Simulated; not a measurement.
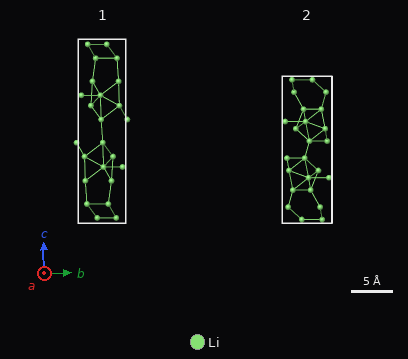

Two geometries of a crystal of Li (built on the alpha-boron_166 type) (coarse preliminary run), drawn at one scale. One is the start of a relaxation, the other its converged end. A ball-and-stick model of the conventional cell (3 times the calculation's cell), seen along the a axis. Lengths and directions refer to the drawn axes.

These are results of DFT PBEsol, scalar-relativistic, plane waves, PAW, not measurements. Settings: plane-wave cutoff 420 eV; k-point mesh 3 × 3 × 3; occupations gaussian; smearing width 0.1 eV; no spin polarisation; cell and atoms relaxed; force threshold 0.04 eV/Å; at most 70 steps.

Q: Which of the two is the end point?

A: Structure 1 is the relaxed one. Case: alpha-boron type (R-3m, No. 166). After 7 accepted moves (8 points after the start) the energy has fallen by 233 meV per atom. The largest force component goes from 0.83 to 0.0084 eV/Å. The pressure goes from 3.88 to 0.01 GPa. At 1 point the geometry stayed and the basis and grid were re-selected for the new cell (energy shift of 0.9 meV per atom at most each time). The largest moves relative to the cell, 0.76 Å, are those of Li atoms. The drawn cell changes as follows: a = b 7.062 → 6.745 Å (−4.5 %), c 18.066 → 22.626 Å (+25.2 %); the volume changes by +14.2 %. Some distances before and after: Li–Li 4.544 → 3.031 Å, Li–Li 2.518 → 3.714 Å, Li–Li 2.400 → 2.876 Å, Li–Li 2.585 → 2.990 Å. Bonds break: Li–Li (2.52 → 3.71 Å). Bond angles that change, for instance: Li–Li–Li 129.2° → 175.7°, Li–Li–Li 107.0° → 91.5°. The space group stays R-3m (No. 166). The run took roughly 14 core-seconds on a shared host.
